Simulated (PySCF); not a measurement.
# CH$_{6}$P$_{2}$Si (SMILES [H]/P=P\C[SiH3]): what the fields show

```xyz
10

Si   -1.2476    0.4417    0.2029
C     0.0143   -0.8011   -0.4721
P     1.3139   -1.2196    0.7777
P     2.6826    0.2817    0.7436
H    -1.7924   -0.0449    1.5054
H    -0.5787    1.7596    0.4120
H    -2.3709    0.6004   -0.7709
H    -0.5219   -1.7319   -0.7249
H     0.4514   -0.3944   -1.3985
H     2.1000    1.0874   -0.2958
```

Geometry: PBE0-D3(BJ)/def2-SVP.

All numbers below come from PBE0/def2-SVPD, SCF density, gas phase (PySCF 2.14.0).

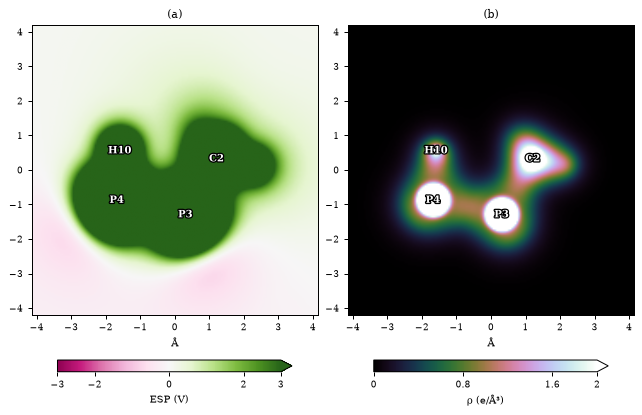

Figure 1. (a) electrostatic potential; (b) total electron density on the plane of atoms C2, P3 and P4.

**What do the fields say about this system?**

The section cuts through C, P and H sites. C–P (1.85 Å): the density is about 1.1 e/Å³ at the midpoint. P–P (2.03 Å): the density is about 1 e/Å³ at the midpoint. P–H (1.44 Å): ρ is about 1 e/Å³ halfway. In this plane, outside the dense part of the molecule, the potential is most negative (−0.7 V) near P3.

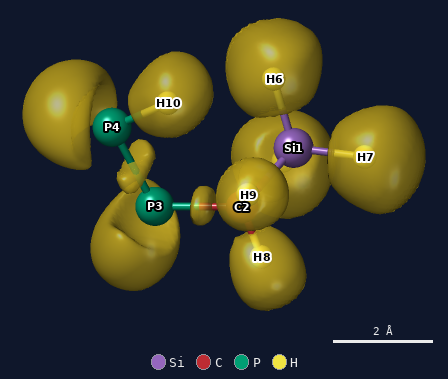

Figure 2. Isosurface of the ELF at 0.85 (yellow), seen at a tilt. Only the valence region is drawn (cores and ρ < 0.01 e/Å³ removed).

**Identify the bonds, lone pairs and shells in this picture.**

The surface consists of one region between bonded C–P atoms (shared pairs), one region between bonded C–Si atoms (shared pairs), one region between bonded P–P atoms (shared pairs), six regions around hydrogen nuclei and two lobes on P, pointing away from the bonds (lone pairs). Along the contacts the grid gives the following. C–P (1.85 Å): the ELF peaks at about 0.95 between the atoms; localised, covalent bonding. C–Si (1.90 Å): the ELF peaks at about 0.95 between the atoms: a shared electron pair.

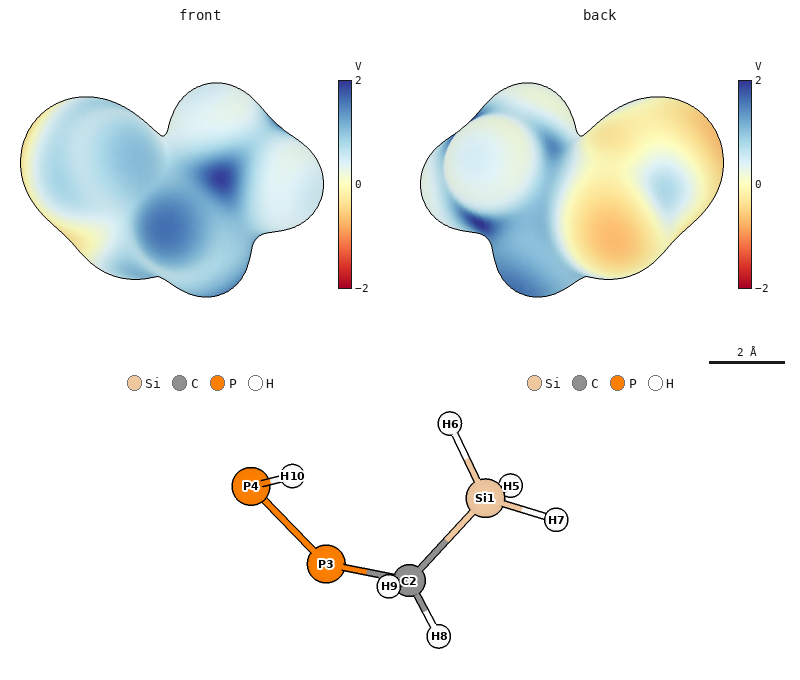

Figure 3. The electrostatic potential painted on the density surface at 0.004 e/bohr³, seen from the front and from behind; red is negative and blue positive. The bare structure is drawn below in the same view.

**Which sites attract a positive test charge, and which a negative one?**

A positive charge is drawn to the negative regions and a negative charge to the positive ones. The most negative region (about −0.6 V) lies over P3 and P4, the most positive (about +1.9 V) over Si1.

Run time: the TDDFT PBE0/def2-SVPD run behind this (10 atoms in its input) needed 82 s on one thread of Intel Xeon Platinum 8488C, with a peak memory of 0.63 GiB. The host was shared with other jobs.
